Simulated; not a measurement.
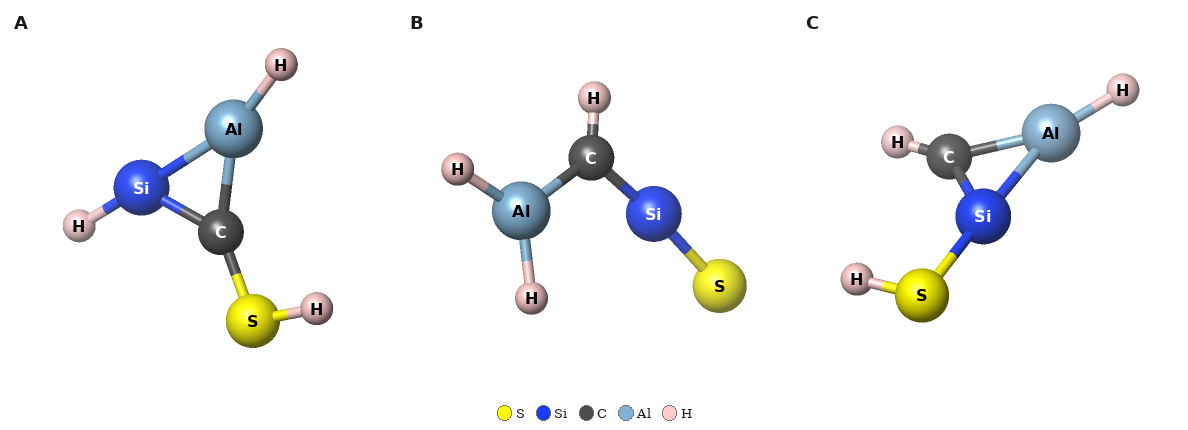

3 stationary structures of one formula. Geometries: PBE-D4/def2-SVP. Electronic energies: PBE-D4/def2-SVP, without zero-point energy. No frequency run is at hand to confirm each as a minimum. Each is one conformer, not always the lowest.

Which structure is the most stable?

B is lowest (Cs); C lies 14.5 kJ/mol above it (Cs), A lies 96.3 kJ/mol above it (Cs).

Run times: 3 timed runs behind this (inputs of 7 atoms) took 16 to 31 s of wall time each, on 2 threads of Arm Neoverse V1. The hosts were shared, so the times are rough. The program was a development build.
